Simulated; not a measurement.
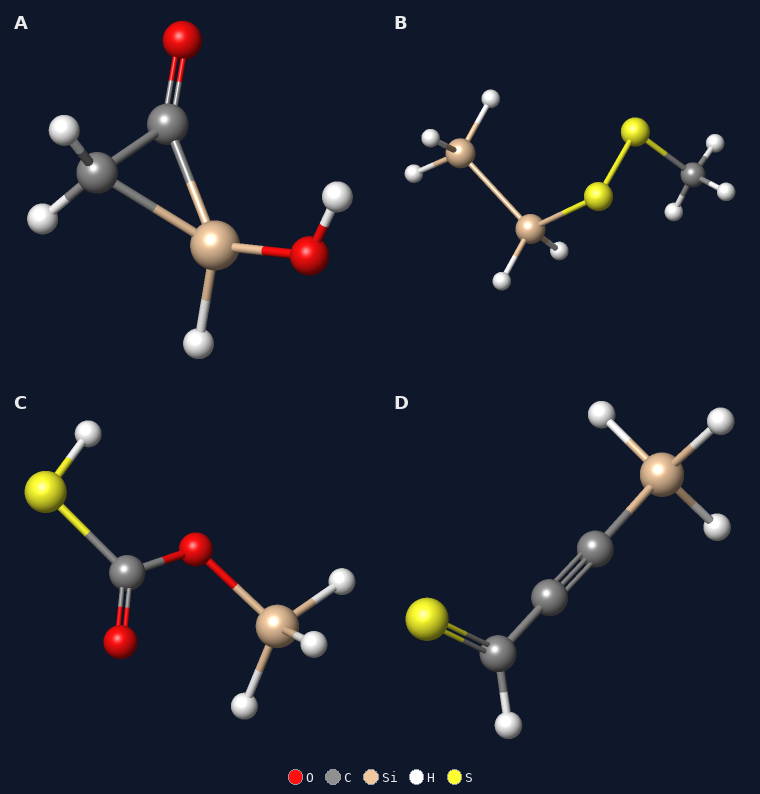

Source: calculation with the program.

Which panel belongs to which SMILES?
(1) CSS[SiH2][SiH3]
(2) O=C1C[Si@@H]1O
(3) O=C(S)O[SiH3]
(4) [SiH3]C#CC=S

A is (2), B is (1), C is (3), D is (4).

Time and hardware: 4 timed runs behind this needed 8.5 to 55 s of wall time each, on 2 to 4 threads of Arm Neoverse V1 or Arm Neoverse V2. Shared hosts; development build.
